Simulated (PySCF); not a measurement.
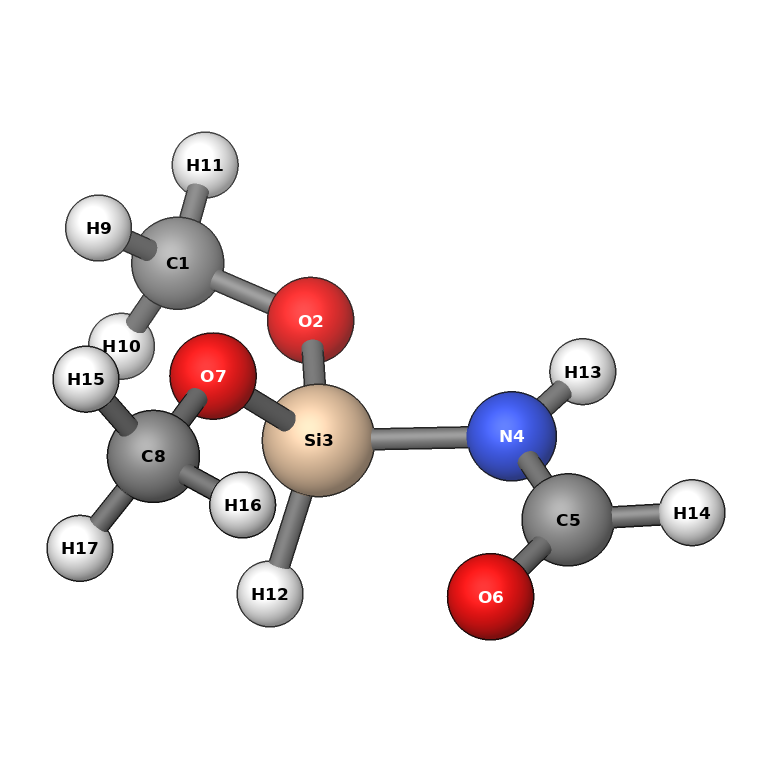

Computed geometry: PBE0-D3(BJ)/def2-SVP optimisation. No frequency run is at hand to confirm it as a minimum. Properties computed with B3LYP/pcJ-1 indirect spin-spin coupling, non-relativistic, gas phase (PySCF 2.14.0). Isotopes: 13C, 1H, 15N, 17O, 29Si.

Give the spin–spin coupling constants of these pairs, with the number of bonds between them: Si3/H12, Si3/N4, N4/H13, N4/C5, Si3/C8, N4/H12, C1/N4, Si3/H15, Si3/H17, Si3/H11, Si3/O6.

```tsv
pair	bonds apart	J (Hz)
Si3, H12	1	−309.4
Si3, N4	1	25.0
N4, H13	1	−86.7
N4, C5	1	−12.2
Si3, C8	2	−0.6
N4, H12	2	−10.2
C1, N4	3	−0.9
Si3, H15	3	−17.6
Si3, H17	3	−1.4
Si3, H11	3	−14.2
Si3, O6	3	1.9
```

Cost: the B3LYP/pcJ-1 indirect spin-spin coupling run behind this (17 atoms in its input) took 2 min (wall time) on one thread of Arm Neoverse V2, with a peak memory of 1.3 GiB. The host was shared, so the time is rough.
